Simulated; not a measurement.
SnH₂O₂: single-point calculation

- system: SnH₂O₂
- method: CAM-B3LYP/def2-SVP, RKS, core potentials def2-SVP

The geometry was optimised with B3LYP/def2-SVP.

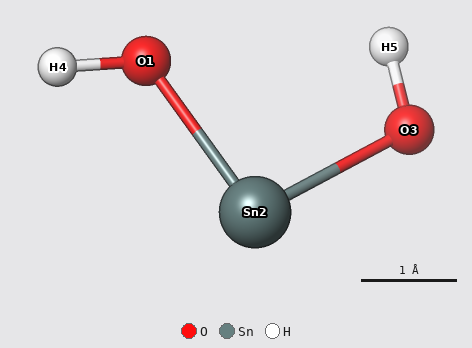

**Figure 1.** The structure as given in the input (ball-and-stick view, seen at an oblique angle; atoms are numbered from 1 in the order of the input). Sticks mark near contacts.

**Input file**
```yaml
crystal:
  periodic: [false, false, false]
  atoms:
    - symbol: O
      position_ang: [-0.446425, 1.277456, -0.058791]
    - symbol: Sn
      position_ang: [0.315469, -0.464464, -0.740842]
    - symbol: O
      position_ang: [1.349988, -0.736080, 0.950718]
    - symbol: H
      position_ang: [-1.047478, 1.739231, -0.660155]
    - symbol: H
      position_ang: [1.198745, -0.003143, 1.569470]
basis:
  gaussian:
    orbitals: def2-SVP
hamiltonian:
  xc: {name: CAM-B3LYP}
```

Machine: 1 thread of Arm Neoverse V2, 24 GiB of memory available, shared host.

Run as:
```bash
dft run in.yaml --threads 1 --pin off --max-ram 3480MiB --events-out events.jsonl --progress --plain --runs-dir runs
```

**Output**
```
Functional definition: CAM-B3LYP
  name "CAM-B3LYP"
  parameter alpha = 0.19
  parameter beta = 0.46
  parameter omega = 0.33/bohr
  parameter ac = 0.81
  exchange = (1 - alpha - beta)*b88_x + beta*b88_x_sr(omega) + alpha*exact_x + beta*exact_x_lr(omega)
  correlation = (1 - ac)*vwn5_c + ac*lyp_c
704 factors; integrals over basis functions are off by at most 6.4e-4 eV
187 factors; integrals over basis functions are off by at most 6.0e-6 eV
mean field evaluation 1: about -9943.9961 eV, gradient 7.3e1 eV
mean field evaluation 2: about -9918.1295 eV, gradient 1.3e2 eV
mean field evaluation 4: about -9953.9230 eV, gradient 3.6e0 eV
mean field evaluation 8: about -9954.0197 eV, gradient 4.7e-1 eV
mean field evaluation 16: about -9954.0204 eV, gradient 6.9e-5 eV
mean field -9954.02037534 eV, -365.8035017165 hartree, gradient 6.9e-5 eV, S^2 0.000000; 0 other end points of the search recorded, 0 dependent functions left out
reference -9954.02047115 eV, -365.8035052372 hartree; 20, 20 occupied and 44, 44 virtual orbitals, 704 factors
Total energy: -9954.02047115 eV, -365.8035052372 hartree
```

**Results in brief**

| quantity | value |
| --- | --- |
| outcome | converged |
| total energy | −365.803505 hartree |
| basis functions | 64 |
| SCF solution under orbital rotations | stable |
| wall time | 1.7 s |
| peak memory | 0.12 GiB |
